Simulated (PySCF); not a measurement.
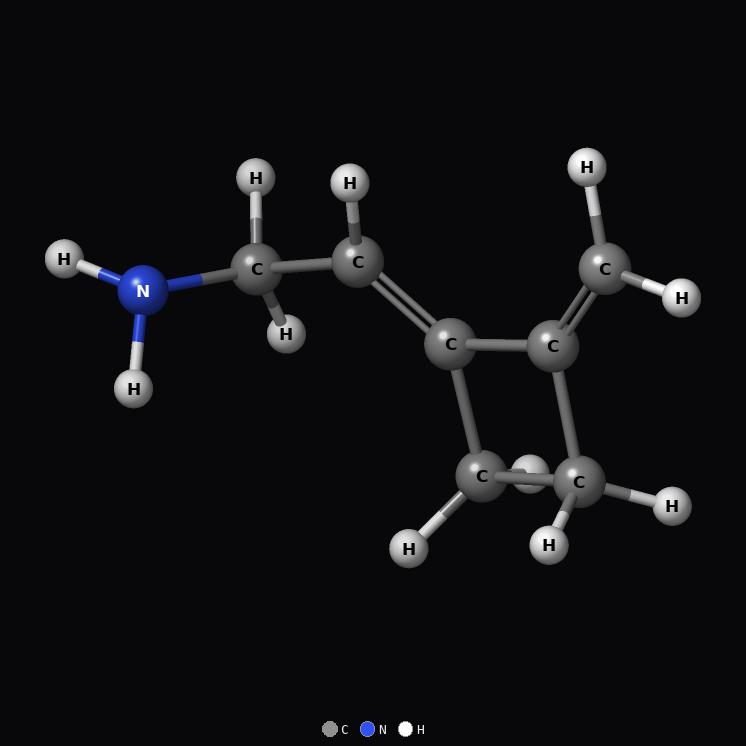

Geometry: a frame of a GFN2-xTB molecular-dynamics simulation, not a minimum. Method: PBE0/pcSseg-1, gas phase (PySCF 2.14.0).

Predict the main results.

The species is C₇H₁₁N (`C=C1CC/C1=C\CN`).
- dipole moment: 1.86 D
- HOMO energy (Kohn–Sham orbital): −6.18 eV
- LUMO energy (Kohn–Sham orbital): −0.76 eV
- HOMO–LUMO gap: 5.41 eV

Run time: the PBE0/pcSseg-1 NMR shielding run behind this (19 atoms in its input) took 61 s of wall time on one thread (processor not recorded).
